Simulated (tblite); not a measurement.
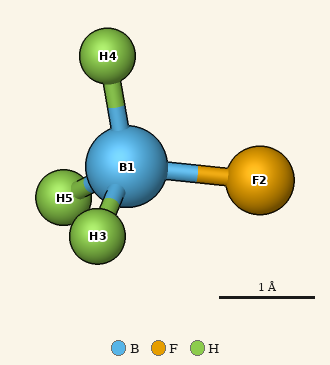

*The input geometry (ball-and-stick view, seen at a tilt; atoms are numbered from 1 in the order of the input).*

**Geometry relaxation, with input and output: BH3F (charge −1)**

The run: geometry relaxation of BH3F, charge −1, SMILES [BH3-]F. Method and program: GFN2-xTB geometry optimisation, gas phase (tblite 0.8.0).

Input
```
{"job": {"kind": "relax", "xc": "GFN2-xTB", "basis": "xTB"}, "charge": -1, "multiplicity": 1}
B     -0.042700    -0.008300    -0.026800
F      1.366000    -0.223500    -0.053200
H     -0.359100     0.128500     1.125800
H     -0.264000     1.029600    -0.640600
H     -0.682900    -0.920700    -0.439500
```

The first line tells a small driver script what to run in tblite; the rest is the geometry in Å.

Run as:
```bash
OMP_NUM_THREADS=1 python <driver script> task.json out
```

Log
```
step      E/eV     max force
  0    -210.66157    0.869
  1    -210.68701    0.549
  2    -210.70983    0.278
  3    -210.71401    0.261
  4    -210.71831    0.199
  5    -210.72026    0.105
  6    -210.72109    0.074
  7    -210.72139    0.050
  8    -210.72152    0.030
  9    -210.72157    0.027
 10    -210.72161    0.025
 11    -210.72163    0.020
 12    -210.72164    0.007
```

Trajectory as extended XYZ (Å, eV, eV/Å), 13 frames, from step=0 to step=12
```
5
Properties=species:S:1:pos:R:3:forces:R:3 step=0 energy=-210.66157
B    -0.0427   -0.0083   -0.0268   -0.0880   0.7100   0.3150
F     1.3660   -0.2235   -0.0532    0.4080  -0.3530  -0.1980
H    -0.3591    0.1285    1.1258   -0.1330   0.2370   0.6300
H    -0.2640    1.0296   -0.6406   -0.1240   0.0320  -0.1480
H    -0.6829   -0.9207   -0.4395   -0.0620  -0.6270  -0.5990
5
Properties=species:S:1:pos:R:3:forces:R:3 step=1 energy=-210.68701
B    -0.0440    0.0019   -0.0223   -0.0870   0.3100   0.2180
F     1.3718   -0.2285   -0.0560    0.1980  -0.2620  -0.1590
H    -0.3610    0.1319    1.1348   -0.0900   0.2200   0.4950
H    -0.2658    1.0301   -0.6427   -0.1040   0.0630  -0.1290
H    -0.6838   -0.9296   -0.4481    0.0840  -0.3310  -0.4250
5
Properties=species:S:1:pos:R:3:forces:R:3 step=2 energy=-210.70983
B    -0.0475    0.0156   -0.0132   -0.0250  -0.1670   0.0770
F     1.3805   -0.2394   -0.0626   -0.1350  -0.1030  -0.0760
H    -0.3648    0.1409    1.1553   -0.0070   0.1620   0.1980
H    -0.2701    1.0326   -0.6480   -0.0610   0.0500  -0.0500
H    -0.6808   -0.9440   -0.4659    0.2280   0.0580  -0.1490
5
Properties=species:S:1:pos:R:3:forces:R:3 step=3 energy=-210.71401
B    -0.0488    0.0167   -0.0095   -0.0140  -0.1870   0.0290
F     1.3805   -0.2439   -0.0655   -0.1850  -0.0630  -0.0430
H    -0.3659    0.1458    1.1637    0.0180   0.1240   0.0860
H    -0.2721    1.0340   -0.6502   -0.0410   0.0080  -0.0010
H    -0.6764   -0.9468   -0.4729    0.2220   0.1180  -0.0700
5
Properties=species:S:1:pos:R:3:forces:R:3 step=4 energy=-210.71831
B    -0.0503    0.0146   -0.0051   -0.0130  -0.0980  -0.0200
F     1.3766   -0.2501   -0.0695   -0.1680  -0.0300  -0.0020
H    -0.3666    0.1536    1.1742    0.0400   0.0620  -0.0430
H    -0.2752    1.0352   -0.6521   -0.0190  -0.0530   0.0610
H    -0.6672   -0.9476   -0.4819    0.1600   0.1190   0.0050
5
Properties=species:S:1:pos:R:3:forces:R:3 step=5 energy=-210.72026
B    -0.0513    0.0116   -0.0034   -0.0190   0.0090  -0.0230
F     1.3714   -0.2536   -0.0714   -0.0900  -0.0260   0.0140
H    -0.3661    0.1585    1.1782    0.0380   0.0240  -0.0840
H    -0.2770    1.0348   -0.6519   -0.0130  -0.0670   0.0760
H    -0.6598   -0.9457   -0.4860    0.0840   0.0600   0.0180
5
Properties=species:S:1:pos:R:3:forces:R:3 step=6 energy=-210.72109
B    -0.0520    0.0102   -0.0032   -0.0180   0.0630  -0.0070
F     1.3674   -0.2553   -0.0718   -0.0140  -0.0280   0.0150
H    -0.3651    0.1609    1.1779    0.0240   0.0090  -0.0690
H    -0.2780    1.0333   -0.6502   -0.0160  -0.0430   0.0570
H    -0.6550   -0.9434   -0.4871    0.0240   0.0000   0.0040
5
Properties=species:S:1:pos:R:3:forces:R:3 step=7 energy=-210.72139
B    -0.0525    0.0106   -0.0035   -0.0090   0.0490   0.0000
F     1.3657   -0.2562   -0.0715    0.0180  -0.0260   0.0110
H    -0.3643    0.1616    1.1762    0.0110   0.0090  -0.0380
H    -0.2785    1.0321   -0.6486   -0.0200  -0.0110   0.0320
H    -0.6532   -0.9424   -0.4870    0.0000  -0.0210  -0.0060
5
Properties=species:S:1:pos:R:3:forces:R:3 step=8 energy=-210.72152
B    -0.0528    0.0117   -0.0036    0.0020   0.0110  -0.0010
F     1.3654   -0.2570   -0.0711    0.0220  -0.0180   0.0080
H    -0.3637    0.1620    1.1747    0.0020   0.0110  -0.0120
H    -0.2792    1.0314   -0.6472   -0.0200   0.0150   0.0110
H    -0.6524   -0.9424   -0.4871   -0.0060  -0.0190  -0.0060
5
Properties=species:S:1:pos:R:3:forces:R:3 step=9 energy=-210.72157
B    -0.0529    0.0123   -0.0037    0.0080  -0.0110  -0.0050
F     1.3657   -0.2577   -0.0709    0.0140  -0.0110   0.0070
H    -0.3635    0.1624    1.1741   -0.0010   0.0100  -0.0030
H    -0.2797    1.0314   -0.6466   -0.0170   0.0210   0.0040
H    -0.6522   -0.9428   -0.4873   -0.0040  -0.0090  -0.0030
5
Properties=species:S:1:pos:R:3:forces:R:3 step=10 energy=-210.72161
B    -0.0529    0.0125   -0.0038    0.0100  -0.0220  -0.0080
F     1.3662   -0.2584   -0.0706    0.0030  -0.0030   0.0050
H    -0.3634    0.1630    1.1736   -0.0010   0.0080   0.0010
H    -0.2806    1.0318   -0.6461   -0.0110   0.0170   0.0000
H    -0.6521   -0.9433   -0.4876   -0.0010   0.0000   0.0010
5
Properties=species:S:1:pos:R:3:forces:R:3 step=11 energy=-210.72163
B    -0.0526    0.0123   -0.0040    0.0070  -0.0170  -0.0070
F     1.3666   -0.2591   -0.0703   -0.0030   0.0010   0.0020
H    -0.3633    0.1636    1.1733   -0.0010   0.0030   0.0020
H    -0.2814    1.0324   -0.6456   -0.0040   0.0080   0.0000
H    -0.6520   -0.9436   -0.4878    0.0010   0.0040   0.0030
5
Properties=species:S:1:pos:R:3:forces:R:3 step=12 energy=-210.72164
B    -0.0524    0.0120   -0.0042    0.0030  -0.0060  -0.0030
F     1.3667   -0.2593   -0.0701   -0.0030   0.0020   0.0000
H    -0.3633    0.1639    1.1731    0.0000   0.0010   0.0010
H    -0.2818    1.0328   -0.6454    0.0000   0.0010   0.0000
H    -0.6519   -0.9437   -0.4878    0.0000   0.0020   0.0010
```

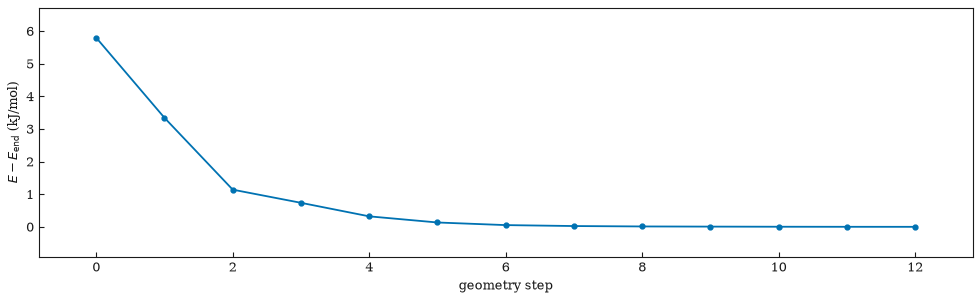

*Progress of the relaxation, step by step (steps are counted from 0).*

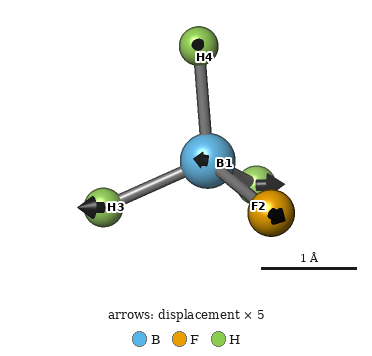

*The starting structure with the displacements as black arrows, magnified 5 times (ball-and-stick view, seen at an oblique angle). The two geometries are laid on each other by the best rigid fit.*

After 12 geometry steps the energy has fallen by 5.80 kJ/mol. Largest force component: 0.71 eV/Å at the start, 0.006 eV/Å at the end. The largest move after the best rigid fit is that of H5, 0.062 Å. Largest moves by element: H 0.062 Å, F 0.040 Å, B 0.032 Å. Among the contacts that change: B1–H5 1.189 → 1.227 Å, B1–H3 1.203 → 1.227 Å, B1–F2 1.425 → 1.446 Å. Among the angles that change: F2–B1–H5 114.2° → 108.4°, H3–B1–H5 106.2° → 110.5°. (Atoms are counted from 1 in the order of the input.)

Results in brief

```csv
quantity,value
outcome,converged
total energy,−210.7216 eV
hardware,"1 CPU thread, shared host"
peak memory,0.19 GiB
```

Time and hardware: the GFN2-xTB geometry optimisation behind this (5 atoms in its input) needed 0.02 s of wall time on one thread of Arm Neoverse V2. The machine was shared with other jobs.
